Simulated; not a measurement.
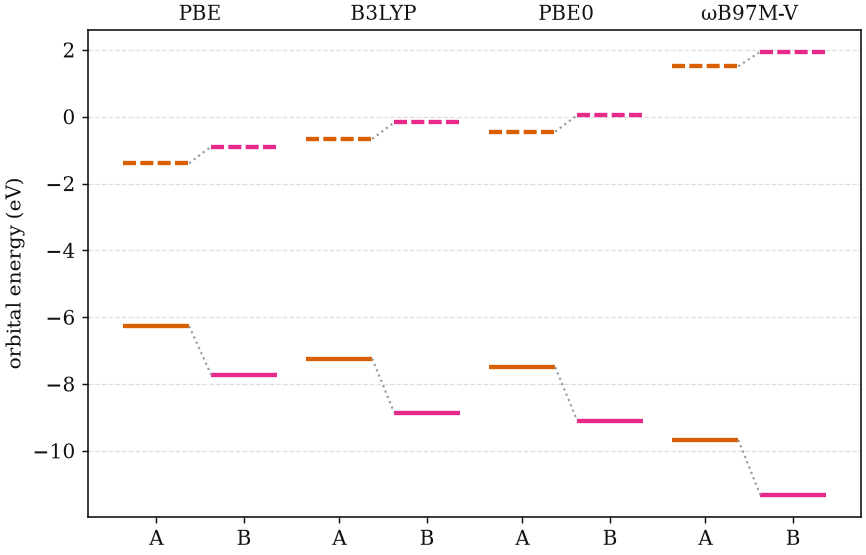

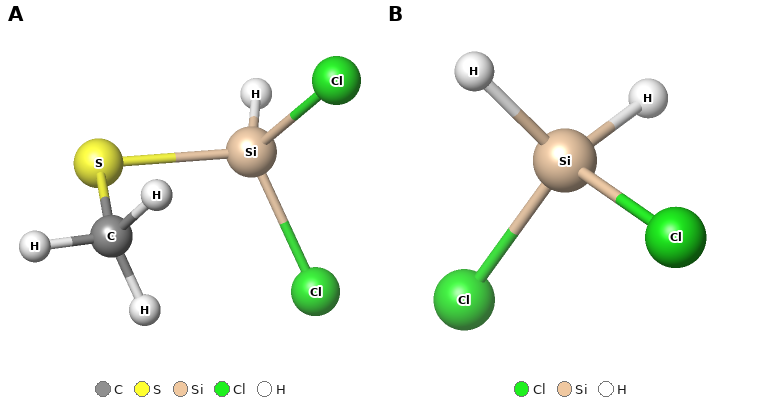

One change: A, CH₄Cl₂SSi (SMILES CS[SiH](Cl)Cl), becomes B, SiH₂Cl₂ (SMILES Cl[SiH2]Cl). CH₃S (bound through S) on Si is replaced by H. HOMO (solid) and LUMO (dashed) computed in def2-TZVPP at PBE0-D4/def2-TZVP geometries, both minima by their frequencies, gas phase. Empty levels above zero depend strongly on the basis.

**What does the change do to HOMO and LUMO?**

PBE: the HOMO falls by 1.46 eV, the LUMO rises by 0.50 eV, and the separation goes from 4.87 to 6.83 eV. B3LYP: the HOMO falls by 1.62 eV, the LUMO rises by 0.50 eV, and the separation goes from 6.58 to 8.69 eV. PBE0: the HOMO falls by 1.60 eV, the LUMO rises by 0.50 eV, and the separation goes from 7.05 to 9.15 eV. ωB97M-V: the HOMO falls by 1.65 eV, the LUMO rises by 0.44 eV, and the separation goes from 11.18 to 13.26 eV.

**Do the functionals agree on the effect?**

They agree on the direction for both levels; the HOMO shift lies between −1.65 and −1.46 eV and the LUMO shift between 0.44 and 0.50 eV, while the separations themselves differ by up to 6.4 eV between functionals.

Known limits of this run: one conformer of each flexible molecule.
